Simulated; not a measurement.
**CHCuO2: density, localisation and related maps**

```yaml
atoms:
  - { symbol: Cu, position_ang: [-0.0459, 0.1220, -0.1405] }
  - { symbol: C, position_ang: [-0.0782, 0.1749, 1.6367] }
  - { symbol: O, position_ang: [-0.0922, 0.1915, 2.7635] }
  - { symbol: O, position_ang: [-0.0450, 0.1507, -1.9064] }
  - { symbol: H, position_ang: [0.2612, -0.6390, -2.3534] }
```

Geometry: PBE0-D4/def2-TZVP.

The calculation used RKS PBE0-D4/def2-TZVP.

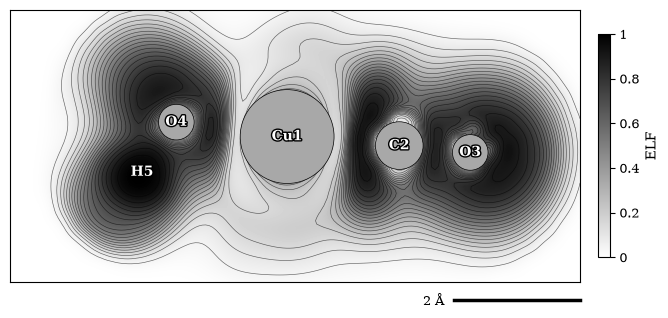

Figure 1. Electron localisation function on the molecular plane. Grey discs cover the atomic cores.

> Describe what can be read from this map.

- The plane passes through Cu, C, O and H nuclei.
- C–O (1.13 Å): the ELF peaks at about 0.85 between the atoms; a multiple bond.
- Cu–O (1.77 Å): the ELF peaks at about 0.85 in the valence shell of O, 0.6 Å from its nucleus, and is about 0.20 at the midpoint.
- C–Cu (1.78 Å): the ELF peaks at about 0.90 in the valence shell of C, 0.6 Å from its nucleus, and is about 0.25 at the midpoint.
- O–H (0.96 Å): the ELF climbs to about 1 towards the hydrogen, as it does in any bond to H; an ordinary covalent bond to hydrogen.
- The ELF also peaks beside O3, away from the bonds: lone-pair regions.

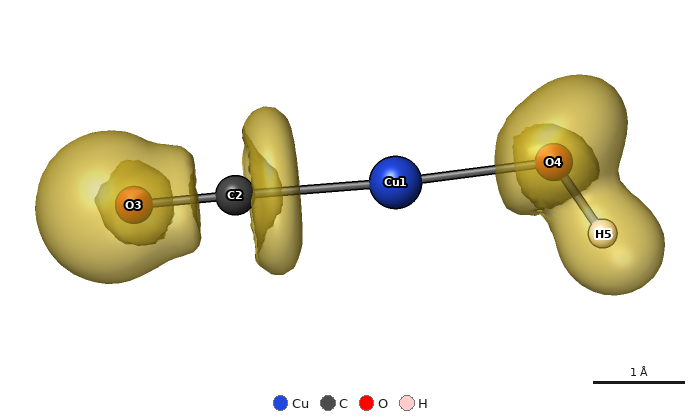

Figure 2. Isosurface of the electron localisation function at 0.75 (yellow), seen across its widest extent. Core shells and regions of very low density are left out.

> Describe the localisation domains.

At this value the surface marks out one lobe of the valence shell of C pointing towards Cu (polar bonds), one region on O in which the atom's valence shell and bonds are merged and one joined region spread over several atoms (H, O), in which their bonds and any lone pairs are merged.

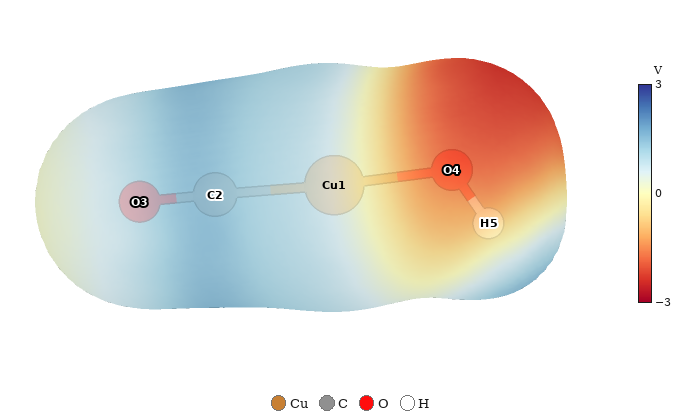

Figure 3. The molecular electrostatic potential painted on the density surface at 0.002 e/bohr³, seen across its widest extent; red is negative and blue positive.

> Which sites attract a positive test charge, and which a negative one?

A positive charge is drawn to the negative regions and a negative charge to the positive ones. The most negative region (about −2.4 V) lies over O4, the most positive (about +1.5 V) over C2 and H5. O4 is a likely acceptor of a hydrogen bond.

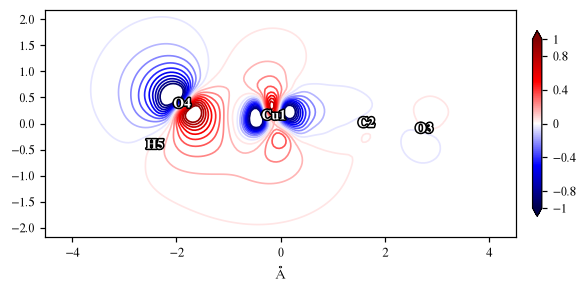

Figure 4. The HOMO−1 on the molecular plane (values in Å⁻³ᐟ²; the overall sign is arbitrary).

> What is the character of this orbital?

By Hirshfeld shares it lies mainly on O4 (about 50 %) and Cu1 (about 40 %); it is symmetric in the molecular plane (an in-plane orbital: σ, lone-pair or in-plane π type). Its energy is −7.48 eV.

Time and hardware: a run of the PBE0-D4/def2-TZVP single point behind this (5 atoms in its input) took 3.2 s on 4 threads of Intel Xeon at 2.5 GHz. Launch command: `dft run in.yaml --threads 4 --pin off --events-out ev --progress --plain --max-ram 3916MiB`. The host was shared, so the time is rough. The program was a development build.
